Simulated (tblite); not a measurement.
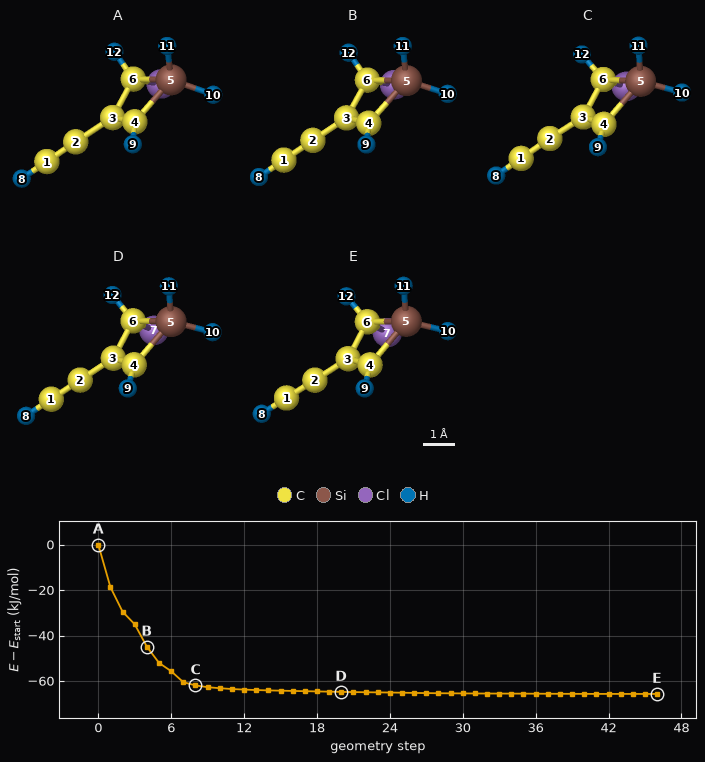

Frames of a relaxation of C5H5ClSi, marked on the history of the run. A ball-and-stick model, seen from a free direction.

Computed with GFN2-xTB geometry optimisation, gas phase (tblite). 

### Describe the path.

The largest move after the best rigid fit is that of Cl7, 0.39 Å. By element the largest moves are Cl 0.39 Å, H 0.27 Å, C 0.22 Å, Si 0.10 Å. Among the contacts that change: C2–C3 1.536 → 1.400 Å, Si5–C6 1.881 → 1.945 Å, C3–C6 1.563 → 1.508 Å, Si5–H11 1.496 → 1.461 Å. Bond angles that change, for instance: Si5–C6–Cl7 107.5° → 116.5°, C3–C6–Cl7 119.3° → 112.4°, Si5–C4–H9 132.4° → 138.7°. After 46 geometry steps the energy has fallen by 65.7 kJ/mol. From step 0 to 4: H8 moves most (0.10 Å), energy −44.9 kJ/mol. From step 4 to 8: H9 moves most (0.15 Å), energy −17.0 kJ/mol. From step 8 to 20: Cl7 moves most (0.13 Å), energy −2.87 kJ/mol. From step 20 to 46: H8 moves most (0.14 Å), energy −0.90 kJ/mol.

```json
{"step": "0", "E − E(0), kJ/mol": "0.00"}
{"step": "1", "E − E(0), kJ/mol": "-18.73"}
{"step": "2", "E − E(0), kJ/mol": "-29.51"}
{"step": "3", "E − E(0), kJ/mol": "-35.07"}
{"step": "4", "E − E(0), kJ/mol": "-44.94"}
{"step": "5", "E − E(0), kJ/mol": "-52.05"}
{"step": "6", "E − E(0), kJ/mol": "-55.71"}
{"step": "7", "E − E(0), kJ/mol": "-60.56"}
{"step": "8", "E − E(0), kJ/mol": "-61.95"}
{"step": "9", "E − E(0), kJ/mol": "-62.74"}
{"step": "10", "E − E(0), kJ/mol": "-63.20"}
{"step": "12", "E − E(0), kJ/mol": "-63.80"}
{"step": "14", "E − E(0), kJ/mol": "-64.16"}
{"step": "16", "E − E(0), kJ/mol": "-64.39"}
{"step": "18", "E − E(0), kJ/mol": "-64.61"}
{"step": "19", "E − E(0), kJ/mol": "-64.71"}
{"step": "21", "E − E(0), kJ/mol": "-64.90"}
{"step": "23", "E − E(0), kJ/mol": "-65.03"}
{"step": "25", "E − E(0), kJ/mol": "-65.18"}
{"step": "27", "E − E(0), kJ/mol": "-65.35"}
{"step": "29", "E − E(0), kJ/mol": "-65.45"}
{"step": "31", "E − E(0), kJ/mol": "-65.52"}
{"step": "33", "E − E(0), kJ/mol": "-65.56"}
{"step": "35", "E − E(0), kJ/mol": "-65.59"}
{"step": "37", "E − E(0), kJ/mol": "-65.64"}
{"step": "38", "E − E(0), kJ/mol": "-65.66"}
{"step": "40", "E − E(0), kJ/mol": "-65.69"}
{"step": "42", "E − E(0), kJ/mol": "-65.71"}
{"step": "44", "E − E(0), kJ/mol": "-65.71"}
{"step": "46", "E − E(0), kJ/mol": "-65.72"}
```

The GFN2-xTB geometry optimisation behind this (12 atoms in its input) took 0.26 s (wall time) on one thread of Arm Neoverse V2, with a peak memory of 0.18 GiB. The host was shared with other jobs.
